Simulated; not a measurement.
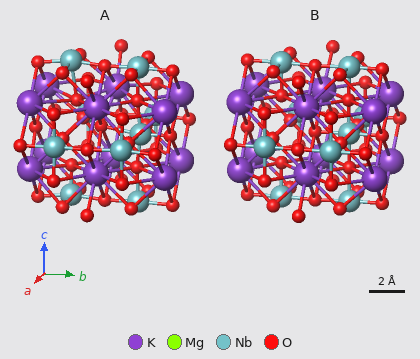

Two geometries of a defect cell of composition K₈MgNb₆O₂₄, drawn at one scale. One is the start of a relaxation, the other its converged end. The picture is a ball-and-stick view of the atoms within 5.8 Å of the atom that moves most (axes of the cell of the calculation (origin shifted)), seen slightly off an axis.

Computed with DFT, PBEsol, PAW, plane waves. Settings: plane-wave cutoff 420 eV; k-point mesh 1 × 1 × 1; mesh shifted by (0.25, 0.25, 0.25); collinear spin; atoms relaxed in a fixed cell; force threshold 0.03 eV/Å; at most 80 steps.

Which one is relaxed?

Answer. Structure A is the relaxed one. The atoms of the start lie slightly off their symmetric places, so part of the fall in energy undoes that. The energy falls by 1.436 eV per cell of the calculation in 19 geometry steps. Largest force component: 2.4 eV/Å at the start, 0.021 eV/Å at the end. The largest moves, 0.47 Å, are those of O atoms. Largest moves by element: O 0.47 Å, K 0.27 Å, Nb 0.12 Å, Mg 0.05 Å. The cell stays as it was. Near-neighbour distances that change, for instance: Nb–O 1.985 → 2.442 Å, Nb–O 1.980 → 2.422 Å, Nb–O 2.011 → 2.426 Å, K–O 2.809 → 3.153 Å. Among the angles between lasting bonds that change: K–O–K 178.9° → 161.5°, K–O–K 178.5° → 161.4°, K–O–Nb 91.2° → 76.7°. The run took 20 s on 1 × NVIDIA GB200 with 8 threads of Arm Neoverse-V2, peak memory 1.7 GiB.

Limits of the set-up: the periodic images lie only 8.0 Å apart, so the values are limited by the cell's size.
